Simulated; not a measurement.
# Which metal contacts blue phosphorene? The Schottky-Mott estimate

If a metal and one layer of blue phosphorene lined up by their vacuum levels alone, the barrier for electrons would be the work function less the affinity, and that for holes the ionisation energy less the work function. What does that give for common contact metals?

Set-up. Plane waves with PAW datasets (the program's set soft_2), PBE. Layers: cell and atoms relaxed with a dispersion term, band edges read against the vacuum level. Here the gap is 1.98 eV, the ionisation energy 6.19 eV and the affinity 4.21 eV. Metals: relaxed slabs of 7 layers at the tabulated experimental lattice constant, Fermi-Dirac smearing of 0.1 eV, Ni with spin. Labels allow 0.1 eV either way.

What came out:

```tsv
metal	work function (eV)	barrier for electrons (eV)	barrier for holes (eV)	by the rule
Sc(0001)	3.59	−0.62	2.60	no barrier for electrons
Al(111)	4.03	−0.18	2.16	no barrier for electrons
Hf(0001)	4.33	0.12	1.86	favours electrons
Ti(0001)	4.37	0.16	1.82	favours electrons
Ag(111)	4.49	0.28	1.70	favours electrons
Mo(110)	4.56	0.35	1.63	favours electrons
Cu(111)	4.82	0.61	1.37	favours electrons
W(110)	4.84	0.63	1.35	favours electrons
Ru(0001)	5.01	0.80	1.18	favours electrons
Ni(111)	5.06	0.85	1.13	favours electrons
Pd(111)	5.24	1.03	0.95	mid-gap
Au(111)	5.27	1.06	0.92	mid-gap
Pt(111)	5.71	1.50	0.48	favours holes
```

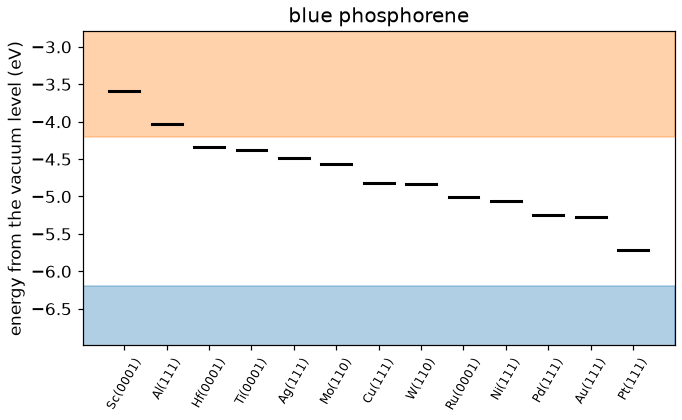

Fermi levels of the metals (black) against the layer's valence band (blue) and conduction band (orange).

**Reading.** By the rule the Fermi level lies over the conduction edge for 2, inside the gap for 11 and under the valence edge for 0 of the 13 metals. The middle of the gap lies 5.20 eV under the vacuum level: metals with a smaller work function favour electrons, those with a larger one holes. Worked for Cu(111): 4.82 − 4.21 = 0.61 eV and 6.19 − 4.82 = 1.37 eV, which add up to the gap, 1.98 eV.

What the numbers leave out: This is the limit without any interaction. A real contact lowers the metal's work function by compressing its electron tail, moves charge and can pin the Fermi level, so barriers at bonded contacts depend far less on the metal; van der Waals contacts come nearer to the rule. The layer is built from a prototype, and its stability was not tested. PBE gaps usually lie under quasiparticle gaps, which makes the two barriers together too small, and a missing barrier can be an artefact of that. Spin-orbit coupling is left out. The table is a selection: not every member that was run is listed.

Wall times in the study that this comes from, which may hold more runs than are used here, on shared hosts:

| run | level | formula | atoms | k-mesh | cutoff | hardware | runs | wall time |
| --- | --- | --- | --- | --- | --- | --- | --- | --- |
| cell relaxation | PBE-D4 | P | 2 | 12×12×1 | 420 eV | 2 threads of AMD EPYC 7R43 (Zen 3) | 1 | 17 s |
| SCF, bands and DOS | PBE-D4 | P | 2 | 18×18×1 | 420 eV | 2 threads of AMD EPYC 7R43 (Zen 3) | 2 | 26 to 46 s each |
| SCF and bands | PBE-D4 | P | 2 | 18×18×1 | 420 eV | 2 threads of AMD EPYC 7R43 (Zen 3) | 4 | 9.7 to 13 s each |
| SCF | PBE | Sc | 7 | 14×14×1 | 420 eV to 1350 eV | 2 threads of Intel Xeon 6975P-C (Granite Rapids) | 3 | 40 s to 3.2 min each |
| SCF | LDA | Sc | 7 | 14×14×1 | 420 eV to 1061.2 eV | 2 threads of Intel Xeon 6975P-C (Granite Rapids) | 2 | 42 s to 3.1 min each |
| SCF | PBEsol | Sc | 7 | 14×14×1 | 420 eV | 2 threads of Intel Xeon 6975P-C (Granite Rapids) | 1 | 42 s |
| SCF | RPBE | Sc | 7 | 14×14×1 | 420 eV | 2 threads of Intel Xeon 6975P-C (Granite Rapids) | 1 | 43 s |
| SCF | r2SCAN | Sc | 7 | 14×14×1 | 500 eV | 2 threads of Intel Xeon 6975P-C (Granite Rapids) | 1 | 67 s |
| relaxation of atoms | PBE | Sc | 7 | 14×14×1 | 420 eV | 2 threads of Intel Xeon 6975P-C (Granite Rapids) | 1 | 50 s |
| SCF | PBE | Al | 7 | 16×16×1 | 420 eV to 570 eV | 2 threads of Arm Neoverse V2 | 3 | 8.6 to 12 s each |
| SCF | LDA | Al | 7 | 16×16×1 | 420 eV to 598.7 eV | 2 threads of Arm Neoverse V2 | 2 | 8.1 to 12 s each |
| SCF | PBEsol | Al | 7 | 16×16×1 | 420 eV | 2 threads of Arm Neoverse V2 | 1 | 7.6 s |
| SCF | RPBE | Al | 7 | 16×16×1 | 420 eV | 2 threads of Arm Neoverse V2 | 1 | 7.6 s |
| SCF | r2SCAN | Al | 7 | 16×16×1 | 500 eV | 2 threads of Arm Neoverse V2 | 1 | 16 s |
| relaxation of atoms | PBE | Al | 7 | 16×16×1 | 420 eV | 2 threads of Arm Neoverse V2 | 1 | 13 s |
| SCF | PBE | Hf | 7 | 15×15×1 | 420 eV to 1230 eV | 4 threads of Intel Xeon 6975P-C (Granite Rapids) | 3 | 51 s to 2.9 min each |
| SCF | LDA | Hf | 7 | 15×15×1 | 420 eV to 789.1 eV | 4 threads of Intel Xeon 6975P-C (Granite Rapids) | 2 | 45 to 48 s each |
| SCF | PBEsol | Hf | 7 | 15×15×1 | 420 eV | 4 threads of Intel Xeon 6975P-C (Granite Rapids) | 1 | 49 s |
| SCF | RPBE | Hf | 7 | 15×15×1 | 420 eV | 4 threads of Intel Xeon 6975P-C (Granite Rapids) | 1 | 49 s |
| SCF | r2SCAN | Hf | 7 | 15×15×1 | 500 eV | 4 threads of Intel Xeon 6975P-C (Granite Rapids) | 1 | 85 s |
| relaxation of atoms | PBE | Hf | 7 | 15×15×1 | 420 eV | 4 threads of Intel Xeon 6975P-C (Granite Rapids) | 1 | 2.8 min |
| SCF | PBE, spin-orbit | Hf | 7 | 15×15×1 | 420 eV | 4 threads of Intel Xeon 6975P-C (Granite Rapids) | 1 | 5.3 min |
| SCF | PBE | Ti | 7 | 16×16×1 | 420 eV to 1230 eV | 2 threads of Arm Neoverse N1 | 3 | 63 s to 7.6 min each |
| SCF | LDA | Ti | 7 | 16×16×1 | 420 eV to 1142.9 eV | 2 threads of Arm Neoverse N1 | 2 | 63 s to 6.5 min each |
| SCF | PBEsol | Ti | 7 | 16×16×1 | 420 eV | 2 threads of Arm Neoverse N1 | 1 | 62 s |
| SCF | RPBE | Ti | 7 | 16×16×1 | 420 eV | 2 threads of Arm Neoverse N1 | 1 | 60 s |
| SCF | r2SCAN | Ti | 7 | 16×16×1 | 500 eV | 2 threads of Arm Neoverse N1 | 1 | 2.1 min |
| relaxation of atoms | PBE | Ti | 7 | 16×16×1 | 420 eV | 2 threads of Arm Neoverse N1 | 1 | 3.1 min |
| SCF | PBE | various | 7 | 16×16×1 to 18×18×1 | 420 eV to 1800 eV | 4 threads of Arm Neoverse N1 | 24 | 37 s to 23 min each |
| SCF | LDA | various | 7 | 16×16×1 to 18×18×1 | 420 eV to 1251.7 eV | 4 threads of Arm Neoverse N1 | 16 | 36 s to 5.9 min each |
| SCF | PBEsol | various | 7 | 16×16×1 to 18×18×1 | 420 eV | 4 threads of Arm Neoverse N1 | 8 | 37 s to 1.7 min each |
| SCF | RPBE | various | 7 | 16×16×1 to 18×18×1 | 420 eV | 4 threads of Arm Neoverse N1 | 8 | 36 s to 1.7 min each |
| SCF | r2SCAN | various | 7 | 16×16×1 to 18×18×1 | 500 eV | 4 threads of Arm Neoverse N1 | 8 | 73 s to 3.1 min each |
| relaxation of atoms | PBE | various | 7 | 16×16×1 to 18×18×1 | 420 eV | 4 threads of Arm Neoverse N1 | 8 | 82 s to 4.4 min each |
| SCF | PBE, spin-orbit | various | 7 | 16×16×1 to 17×17×1 | 420 eV | 4 threads of Arm Neoverse N1 | 7 | 4.8 to 13 min each |
| SCF | PBE, spin-polarised | Ni | 7 | 19×19×1 | 420 eV to 1400 eV | 4 threads of Arm Neoverse N1 | 2 | 2.9 to 15 min each |
| SCF | LDA, spin-polarised | Ni | 7 | 19×19×1 | 420 eV to 1333.4 eV | 4 threads of Arm Neoverse N1 | 2 | 3.7 to 14 min each |
| SCF | PBEsol, spin-polarised | Ni | 7 | 19×19×1 | 420 eV | 4 threads of Arm Neoverse N1 | 1 | 2.9 min |
| SCF | RPBE, spin-polarised | Ni | 7 | 19×19×1 | 420 eV | 4 threads of Arm Neoverse N1 | 1 | 2.8 min |
| SCF | r2SCAN, spin-polarised | Ni | 7 | 19×19×1 | 500 eV | 4 threads of Arm Neoverse N1 | 1 | 34 min |
| relaxation of atoms | PBE, spin-polarised | Ni | 7 | 19×19×1 | 420 eV | 4 threads of Arm Neoverse N1 | 1 | 4.9 min |

[Logs are printed without paths, hosts, clocks, repeated set-up lines and the standing remarks that a program may print on its own settings, such as how far it seeks lower states.]
